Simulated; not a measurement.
# 1T-MgI₂ bilayer: electron bands in an electric field

1T-MgI₂ bilayer, a = 4.128 Å in the plane. Computed with PBE (a plane-wave cutoff of 420 eV and 12 × 12 × 1 k-points). The field stands at right angles to the layer. Each panel has its zero at its own valence-band top.

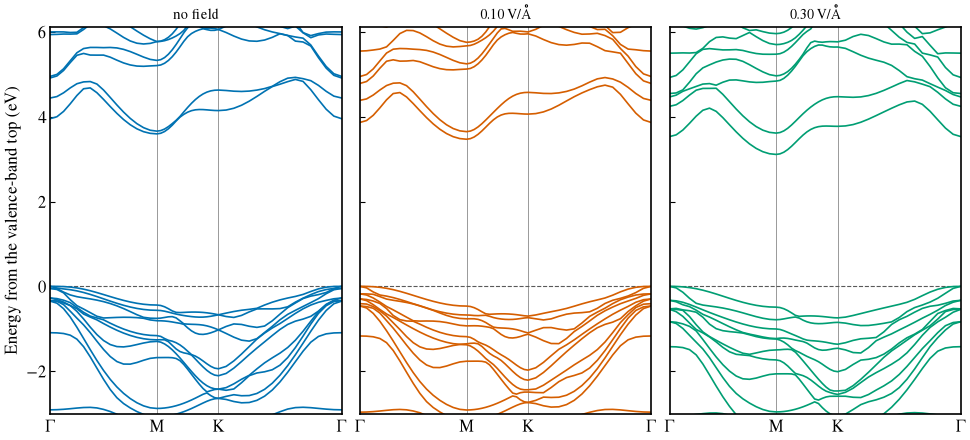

| field | gap on the path (eV) | smallest vertical gap (eV) | valence top | conduction bottom |
| --- | --- | --- | --- | --- |
| no field | 3.60 | 3.96 | Γ | M |
| 0.10 V/Å | 3.47 | 3.87 | Γ | M |
| 0.30 V/Å | 3.11 | 3.53 | Γ | M |

The gap on this path is largest with no field, 3.60 eV, and smallest with 0.30 V/Å, 3.11 eV. PBE as a rule gives too small a gap, so the measured one is probably larger. Spin–orbit coupling is left out.

Measured cost of the runs behind these results (PBE-D3(BJ), MgI2, 6 atoms, k-mesh 12×12×1, cutoff 420 eV), all on 4 threads of Intel Xeon at 2.70GHz, shared host:

| run | runs | wall time |
| --- | --- | --- |
| SCF, bands and DOS | 1 | 31 s |
| SCF and bands | 2 | 28 to 32 s each |
